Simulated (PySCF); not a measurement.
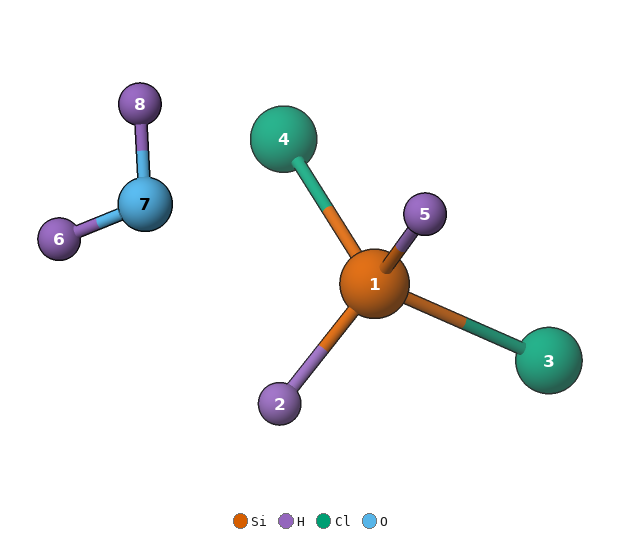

Atoms carry their numbers in the input. The geometry was computed by an optimisation with PBE0-D4/def2-TZVP. No frequency run is at hand to confirm it as a minimum.

Which atoms are bonded, and how long are the bonds?

| bond | length (Å) |
| --- | --- |
| Si1–H2 | 1.471 |
| Si1–Cl3 | 2.056 |
| Si1–Cl4 | 2.054 |
| Si1–H5 | 1.470 |
| H6–O7 | 0.961 |
| O7–H8 | 0.961 |

Run time: the PBE0-D4/def2-TZVP run behind this (8 atoms in its input) needed 3.8 min of wall time on 4 threads of Intel Xeon 6975P-C. The host was shared with other jobs.
